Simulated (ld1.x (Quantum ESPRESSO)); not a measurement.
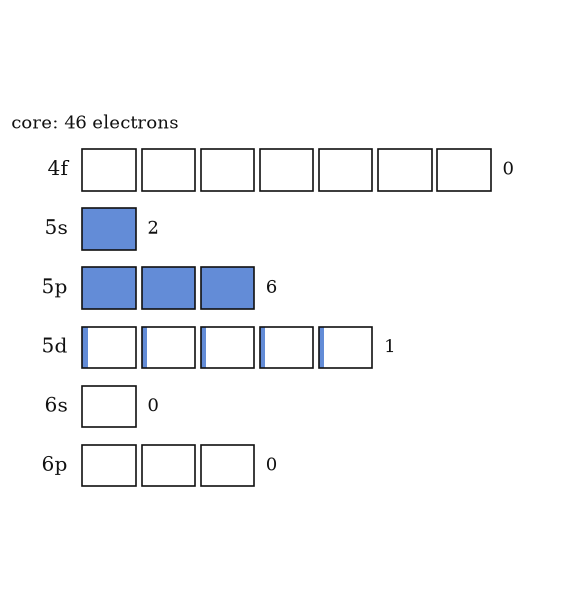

The valence shells of the reference configuration: a box for each of the 2l + 1 orbitals, shaded by the share of the shell that is filled, with the electron count at the right. The shells are those of the unaltered input.

**Run report: La, pseudopotential generation**

Lanthanum (La, Z = 57), core [Kr] 4d10, reference valence 4f0 5s2 5p6 5d1 6s0 6p0 (an ion of charge +2), valence charge 11. (This line and the method describe the unaltered input from which the odd one was made.) Level asked for: TM potential, PBEsol, scalar-relativistic, made with ld1.x (Quantum ESPRESSO) 7.5.

**Input**
```
 &input
   title='La', zed=57., rel=1, dft='GGA', iswitch=3,
   config='[Xe] 4f0 5d1 6s0 6p0',
   nld=4, rlderiv=3.60, eminld=-6.0, emaxld=5.0, deld=0.02
 /
 &inputp
   pseudotype=2, tm=.true., lloc=0,
   nlcc=.true., new_core_ps=.true.,
   file_pseudopw='La.UPF', file_wfcaegen='ae.wfc', file_wfcncgen='nc.wfc', file_beta='beta', file_chi='chi'
 /
4
5P  2  1   6.00   0.00  2.50  2.50  0.0
5D  3  2   1.00   0.00  3.30  3.30  0.0
4F  4  3   0.00   0.00  1.75  1.75  0.0
5S  1  0   2.00   0.00  2.00  2.00  0.0
 &test
   configts(1)='4f0 5s2 5p6 5d1 6s0 6p0'
 /
```

Command:
```bash
ld1.x < La.in > La.out
```

**The program's output**
```
     Program LD1 v.7.5

 %%%%%%%%%%%%%%%%%%%%%%%%%%%%%%%%%%%%%%%%%%%%%%%%%%%%%%%%%%%%%%%%%%%%%%%%%%%%%%
     Error in routine set_dft_from_name (1):
     GGA: unrecognized dft
 %%%%%%%%%%%%%%%%%%%%%%%%%%%%%%%%%%%%%%%%%%%%%%%%%%%%%%%%%%%%%%%%%%%%%%%%%%%%%%

     stopping ...
```

**Outcome**

| quantity | value |
| --- | --- |
| outcome | refused by the program |
| hardware | 1 CPU thread, shared host |

**What went wrong**

This input holds a deliberate fault: functional typed as GGA. The generator stopped with the message “set_dft_from_name: GGA: unrecognized dft”.

Run time: the calculation behind this lasted 0.02 s of wall time on one thread (processor not recorded).
